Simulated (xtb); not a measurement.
## Frequency calculation, with input and output: AlH₅O₄ (part 1 of 2)

The run: frequency calculation of AlH₅O₄, SMILES [OH][Al-]([OH])([OH])[OH2+]. Method and program: GFN0-xTB (xtb 6.7.1 later snapshot).

The geometry was optimised with GFN0-xTB.

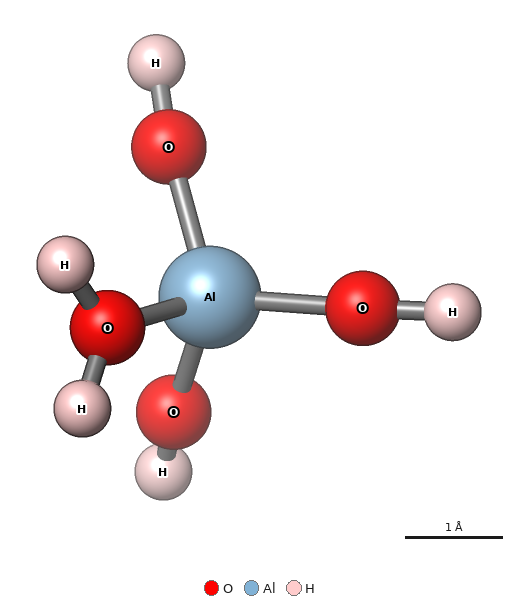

Fig. 1: The input geometry (ball-and-stick view, seen at a tilt). Sticks mark near contacts. Bond lengths as drawn: Al–O 1.67 to 1.75 Å and H–O 0.95 to 0.96 Å.

**Summary**

```json
{"quantity": "outcome", "value": "converged"}
{"quantity": "electrons treated", "value": "32"}
{"quantity": "total energy", "value": "−17.105526 hartree"}
{"quantity": "dispersion energy", "value": "−0.002097 hartree"}
{"quantity": "basis functions", "value": "36"}
{"quantity": "HOMO", "value": "−11.63 eV"}
{"quantity": "LUMO", "value": "−5.95 eV"}
{"quantity": "zero-point energy", "value": "0.056275 hartree"}
{"quantity": "dipole moment", "value": "6.68 D"}
{"quantity": "wavenumbers, lowest and highest", "value": "29i and 3645 cm⁻¹"}
{"quantity": "hardware", "value": "1 thread of Arm Neoverse N1, 98 GiB of memory available, shared host"}
{"quantity": "peak memory", "value": "0.075 GiB"}
```

**Input file (input.xyz)**
```
10
AlH5O4
O     -1.47241400     0.50853600     0.85733100
Al    -0.13109900    -0.18995100     0.13295800
O      1.02716300    -0.68098600     1.23860100
O     -0.55333700    -1.34130000    -1.00807000
O      0.70209800     1.05534200    -0.77496500
H     -2.25642900     0.78521600     1.31316100
H      1.57442100    -1.05297100     1.91791100
H     -0.85711900    -2.06177900    -1.54457000
H      1.46666700     1.56212100    -0.49097600
H      0.50003700     1.41577200    -1.64138200
```

Launch command:
```bash
xtb input.xyz --gfn 0 --hess | tee xtb.out
```

**What the program printed**
```
* xtb version 6.7.1
   ID    Z sym.   atoms
    1    8 O      1, 3-5
    2   13 Al     2
    3    1 H      6-10

           -------------------------------------------------
          |                Calculation Setup                |
           -------------------------------------------------

          program call               : xtb input.xyz --gfn 0 --hess
          coordinate file            : input.xyz
          omp threads                :                     1

           -------------------------------------------------
          |                 G F N 0 - x T B                 |
           -------------------------------------------------

      * Hamiltonian:
        H0-scaling (s, p, d)           2.000000    2.486800    2.270000
        zeta-weighting                 1.000000
      * Dispersion:
        s8                             2.850000
        a1                             0.800000
        a2                             4.600000
        s9                             0.000000
      * Repulsion:
        kExp                           1.500000
        rExp                           1.000000
      * Coulomb:
        alpha                          0.000000
        third order                    atomic
        anisotropic                    false
      * Polar bond correction:
        rad-shift                      0.053700
        strength                      -0.012900
        en-exp                         3.484700
        en-scale                       0.509700

          ...................................................
          :                      SETUP                      :
          :.................................................:
          :  # basis functions                  36          :
          :  # atomic orbitals                  35          :
          :  # shells                           21          :
          :  # electrons                        32          :
          :  electronic temp.          300.0000000     K    :
          :  accuracy                    1.0000000          :
          :  -> integral cutoff          0.2500000E+02      :
          :  -> integral neglect         0.1000000E-07      :
          ...................................................
  Checking positiv definite overlap ...  done.

         #    Occupation            Energy/Eh            Energy/eV
      -------------------------------------------------------------
         1        2.0000           -0.7122365             -19.3809
       ...           ...                  ...                  ...
        10        2.0000           -0.4469967             -12.1634
        11        2.0000           -0.4443214             -12.0906
        12        2.0000           -0.4428298             -12.0500
        13        2.0000           -0.4384272             -11.9302
        14        2.0000           -0.4326466             -11.7729
        15        2.0000           -0.4281091             -11.6494
        16        2.0000           -0.4274439             -11.6313 (HOMO)
        17                         -0.2185369              -5.9467 (LUMO)
        18                         -0.1818807              -4.9492
        19                         -0.1724343              -4.6922
        20                         -0.1722499              -4.6872
        21                         -0.1357709              -3.6945
       ...                                ...                  ...
        35                          1.1567318              31.4763
      -------------------------------------------------------------
                  HL-Gap            0.2089070 Eh            5.6846 eV
             Fermi-level            0.0000000 Eh            0.0000 eV

 EHT (total)                   0 d,  0 h,  0 min,  0.003 sec
 EHT setup                      ...        0 min,  0.000 sec (  2.384%)
 Coordination number            ...        0 min,  0.000 sec (  1.032%)
 EEQ model density              ...        0 min,  0.000 sec (  1.420%)
 D4 Dispersion                  ...        0 min,  0.000 sec (  4.216%)
 Integral evaluation            ...        0 min,  0.001 sec ( 27.131%)
 Cholesky factorization         ...        0 min,  0.000 sec (  2.223%)
 Zeroth order Hamiltonian       ...        0 min,  0.000 sec ( 16.128%)
 Gradient calculation           ...        0 min,  0.001 sec ( 41.916%)

         :::::::::::::::::::::::::::::::::::::::::::::::::::::
         ::                     SUMMARY                     ::
         :::::::::::::::::::::::::::::::::::::::::::::::::::::
         :: total energy             -17.105526237149 Eh    ::
         :: gradient norm              0.000091407893 Eh/a0 ::
         :: HOMO-LUMO gap              5.684647674420 eV    ::
         ::.................................................::
         :: H0 energy                -17.085675594001 Eh    ::
         :: repulsion energy           0.134696033586 Eh    ::
         :: electrostat energy        -0.152449959722 Eh    ::
         :: -> Gsolv                   0.000000000000 Eh    ::
         ::    -> Gsasa                0.000000000000 Eh    ::
         ::    -> Gshift               0.000000000000 Eh    ::
         :: dispersion energy         -0.002096717012 Eh    ::
         :: short-range corr.          0.000000000000 Eh    ::
         :: add. restraining           0.000000000000 Eh    ::
         :: total charge               0.000000000000 e     ::
         :::::::::::::::::::::::::::::::::::::::::::::::::::::

           -------------------------------------------------
          |                Numerical Hessian                |
           -------------------------------------------------
step length          :   0.00500
SCC accuracy         :   0.30000
Hessian scale factor :   1.00000
frozen atoms in %    :   0.00000    0
RMS gradient         :   0.00009
estimated CPU  time      0.00 min

writing file <hessian>, containing the non-mass-weighted Hessian matrix in atomic units (Eₕ/Bohr²).

 projected vibrational frequencies (cm⁻¹)
eigval :       -0.00    -0.00    -0.00     0.00     0.00     0.00
eigval :      -29.45   118.56   137.26   149.38   161.04   163.44
eigval :      232.94   245.50   247.78   252.05   256.52   267.54
eigval :      282.77   338.69   479.46   556.67   626.47   636.77
eigval :     1586.36  3504.98  3526.83  3641.78  3644.03  3644.98
           -------------------------------------------------
          |                Property Printout                |
           -------------------------------------------------

    * Orbital Energies and Occupations

         #    Occupation            Energy/Eh            Energy/eV
      -------------------------------------------------------------
         1        2.0000           -0.7122365             -19.3809
       ...           ...                  ...                  ...
         4        2.0000           -0.6912947             -18.8111
         5        2.0000           -0.5682784             -15.4636
         6        2.0000           -0.5629269             -15.3180
         7        2.0000           -0.5265264             -14.3275
         8        2.0000           -0.5246995             -14.2778
         9        2.0000           -0.5013674             -13.6429
        10        2.0000           -0.4469967             -12.1634
        11        2.0000           -0.4443214             -12.0906
        12        2.0000           -0.4428298             -12.0500
        13        2.0000           -0.4384272             -11.9302
        14        2.0000           -0.4326466             -11.7729
        15        2.0000           -0.4281091             -11.6494
        16        2.0000           -0.4274439             -11.6313 (HOMO)
        17                         -0.2185369              -5.9467 (LUMO)
        18                         -0.1818807              -4.9492
        19                         -0.1724343              -4.6922
        20                         -0.1722499              -4.6872
        21                         -0.1357709              -3.6945
        22                         -0.0646614              -1.7595
        23                         -0.0234881              -0.6391
        24                         -0.0084960              -0.2312
        25                         -0.0037306              -0.1015
        26                          0.0168711               0.4591
        27                          0.0779137               2.1201
       ...                                ...                  ...
        35                          1.1567318              31.4763
      -------------------------------------------------------------
                  HL-Gap            0.2089070 Eh            5.6846 eV
             Fermi-level            0.0000000 Eh            0.0000 eV

     #   Z          covCN         q      C6AA      α(0)
     1   8          1.541    -0.526    23.382     6.535
     2  13          2.941     0.544   131.948    22.370
     3   8          1.541    -0.530    23.477     6.549
     4   8          1.541    -0.527    23.414     6.540
     5   8          2.344    -0.486    22.354     6.400
     6   1          0.806     0.342     0.606     1.223
     7   1          0.806     0.342     0.606     1.222
     8   1          0.806     0.342     0.606     1.223
     9   1          0.807     0.251     0.890     1.481
    10   1          0.807     0.249     0.898     1.488

 Mol. C6AA /au·bohr⁶  :       1184.303752
 Mol. C8AA /au·bohr⁸  :      44068.995750
 Mol. α(0) /au        :         55.030545

Wiberg/Mayer (AO) data.
largest (>0.10) Wiberg bond orders for each atom
```

Run time: the xtb run behind this (10 atoms in its input) needed 0.17 s (wall time) on one thread of Arm Neoverse N1. The machine was shared with other jobs.
